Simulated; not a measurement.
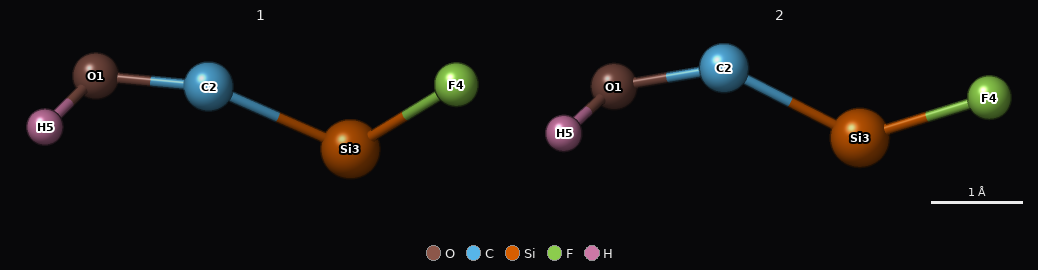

Two geometries of CHFOSi, drawn at one scale. One is the start of a relaxation, the other its converged end. A ball-and-stick model, seen face on.

Level of theory: RKS PBE/def2-SVP. Settings: no spin polarisation; force threshold 0.015 eV/Å; at most 40 steps.

Which one is relaxed?

Answer. Structure 1 is the relaxed one. The run was meant to prepare an end point of a later path (torsion) calculation, from a guessed geometry; whether the relaxed structure still is that end point isn't judged here. After 9 geometry steps the energy has fallen by 24.5 kJ/mol. The largest force component goes from 1.5 to 0.0091 eV/Å. The largest move after the best rigid fit is that of F4, 0.26 Å. By element the largest moves are F 0.26 Å, Si 0.25 Å, C 0.24 Å, O 0.15 Å, H 0.10 Å. Near-neighbour distances that change, for instance: Si3–F4 1.614 → 1.657 Å, O1–C2 1.329 → 1.289 Å, C2–Si3 1.723 → 1.763 Å, O1–H5 0.971 → 0.992 Å. Bond angles that change, for instance: O1–C2–Si3 132.0° → 148.8°, C2–Si3–F4 126.3° → 110.1°. The run took 30 s on 1 thread of Arm Neoverse N1, on a shared host, peak memory 0.16 GiB.
